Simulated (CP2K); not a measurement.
# Propionitrile: bond lengths and angles

Propionitrile (C₃H₅N), its geometry optimised with PBE in CP2K. Hydrogen atoms carry no label.

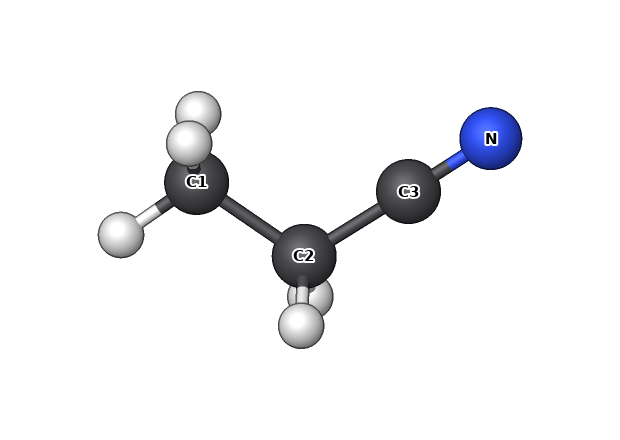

All atoms other than hydrogen lie in one plane, to within 0.01 Å. Among the bonds without hydrogen the shortest is a C–N bond with 1.165 Å, the longest a C–C bond with 1.538 Å.

| bond | length (Å) |
| --- | --- |
| C1–C2 | 1.538 |
| C2–C3 | 1.462 |
| C3–N | 1.165 |

| angle | degrees |
| --- | --- |
| C1–C2–C3 | 112.8 |
| C2–C3–N | 179.1 |

The run (CP2K, relaxation, PBE, C3H5N, 9 atoms, basis TZV2P-MOLOPT) took 3.3 min on 2 threads of Arm Neoverse V1, shared host.
